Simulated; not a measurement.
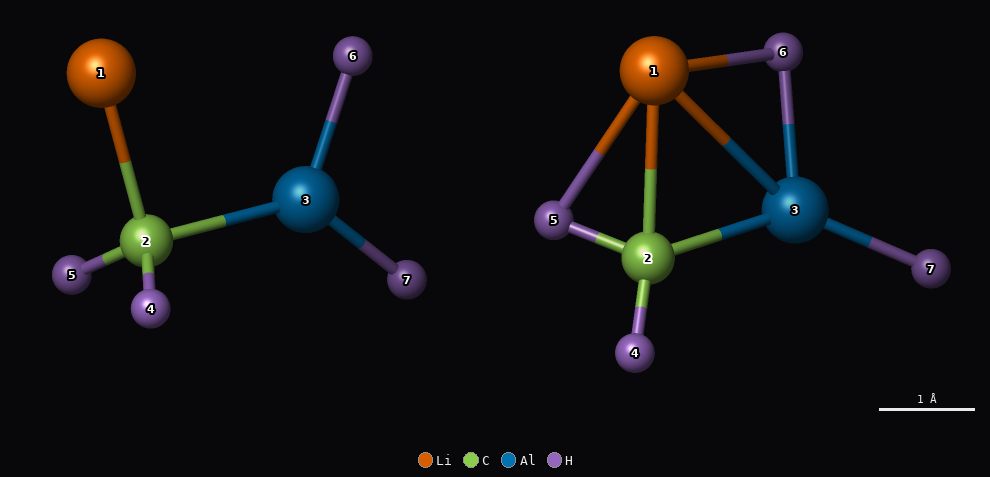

Two geometries of CH4AlLi, drawn at one scale. One is the start of a relaxation, the other its converged end. A ball-and-stick model, seen at a tilt.

These are results of RKS PBE0-D4/def2-TZVP, not measurements. Set-up: force threshold 0.005 eV/Å; at most 200 steps.

Question: Which of the two is the end point?

Answer: The right one is the relaxed one. The largest move after the best rigid fit is that of H5, 0.73 Å. Largest moves by element: H 0.73 Å, Li 0.65 Å, C 0.19 Å, Al 0.13 Å. Near-neighbour distances that change, for instance: Li1–H6 2.999 → 1.946 Å, Li1–H5 2.527 → 2.015 Å, Li1–Al3 2.928 → 2.450 Å, Al3–H6 1.591 → 1.666 Å. New bonds form: Li1–H6 (3.00 → 1.95 Å). Among the angles between lasting bonds that change: Li1–C2–H4 110.0° → 146.5°, Li1–C2–H5 109.2° → 74.3°, Li1–C2–Al3 98.7° → 78.5°. After 17 accepted moves (19 points after the start) the energy has fallen by 9.26 kcal/mol. Largest force component: 0.59 eV/Å at the start, 0.0045 eV/Å at the end. The line search rejected the trial steps at points 7, 14 of the run, counted from 0.

Time and hardware: the PBE0-D4/def2-TZVP relaxation behind this (7 atoms in its input) needed 38 s of wall time on 2 threads (processor not recorded). The program was a development build.
